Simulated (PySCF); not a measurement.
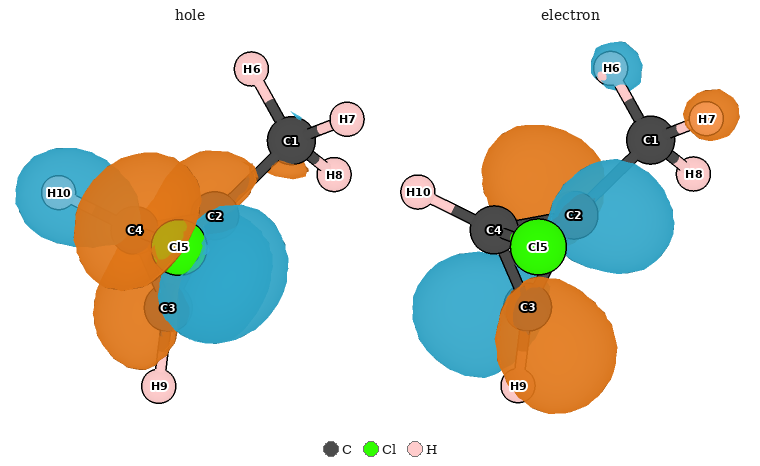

*C₄H₅Cl, SMILES `CC1=CC1Cl`. Leading natural transition orbital pair of S₃ (TDA singlet states); the surfaces enclose about 70 % of each orbital's density.*

Computed with PySCF, CAM-B3LYP/def2-SVPD, geometry: GFN2-xTB. No frequency check shows the geometry to be a minimum. GFN2-xTB bond lengths at metals and heavier atoms can be off by up to 0.1 Å and shapes distorted, which carries into these values.

Input

```python
import numpy as np
from pyscf import gto, scf, dft, tdscf
from pyscf.scf import atom_ks, atom_hf
from scipy.linalg import block_diag

def solve(mol, dm0=None, hcore=None):
    mf = (dft.UKS if mol.spin else dft.RKS)(mol, xc='camb3lyp')
    mf.grids.level = 3
    mf = mf.density_fit(auxbasis='def2-universal-jkfit')
    mf.conv_tol, mf.max_cycle = 1e-8, 80
    if hcore is not None:
        mf.get_hcore = lambda *args: hcore
    mf.kernel(dm0)
    if not mf.converged:
        mf = mf.newton().run(mf.mo_coeff, mf.mo_occ, max_cycle=30)
    assert mf.converged, 'SCF not converged'
    return mf

mol = gto.M(atom='''
C      2.14468     0.80867     0.05148
C      1.08668    -0.19685    -0.02977
C      0.54745    -1.34940     0.27359
C     -0.26599    -0.45378    -0.58251
Cl    -1.66945     0.40252     0.13886
H      2.50736     1.04918    -0.94784
H      1.73983     1.72216     0.48718
H      2.97166     0.45311     0.66245
H      0.55601    -2.27749     0.78809
H     -0.47106    -0.64164    -1.62727
''', basis='def2-svpd', charge=0, spin=0, verbose=4)
mf = solve(mol)
td = mf.TDA()
td.nstates, td.singlet, td.conv_tol = 6, True, 1e-5
td.kernel()
td.analyze()
x, y = np.array([p[0] for p in td.xy]), np.array([p[1] + 0 * p[0] for p in td.xy])
f, mu = td.oscillator_strength(), td.transition_dipole()
nto = [td.get_nto(state=i + 1, verbose=4) for i in range(len(td.e))]
# spherically averaged free atoms, for the promolecule
atm = atom_ks.get_atm_nrks(mol, xc='camb3lyp')
pro = block_diag(*[(atm[a[0]][2] * atm[a[0]][3]) @ atm[a[0]][2].T for a in mol._atom])
np.savez('result.npz', e=td.e, f=f, ok=td.converged, w=[n[0] for n in nto], nto=[n[1] for n in nto], x=x, y=y, c=mf.mo_coeff, occ=mf.mo_occ, eps=mf.mo_energy, pro=pro, mu=mu)
```

Command:

```sh
OMP_NUM_THREADS=1 python input.py
```

The run took 7.8 min on 1 thread of Arm Neoverse V1, with other jobs on the host, peak memory 0.76 GiB.

### Give its energy and the atoms that hole and electron lie on.

7.20 eV (172 nm), f = 0.004; the leading pair carries 66 %; hole on Cl5 (55 %), C3 (13 %) and C2 and C4 (11 % each), electron on C3 (26 %), C2 (23 %) and Cl5 (19 %) (shares are of the whole state, not of the leading pair alone); their centroids lie 0.9 Å apart; S₄ lies within 0.1 eV of it. In canonical orbitals it is mainly HOMO−2 → LUMO (55 %). The HOMO–LUMO gap is 10.00 eV.
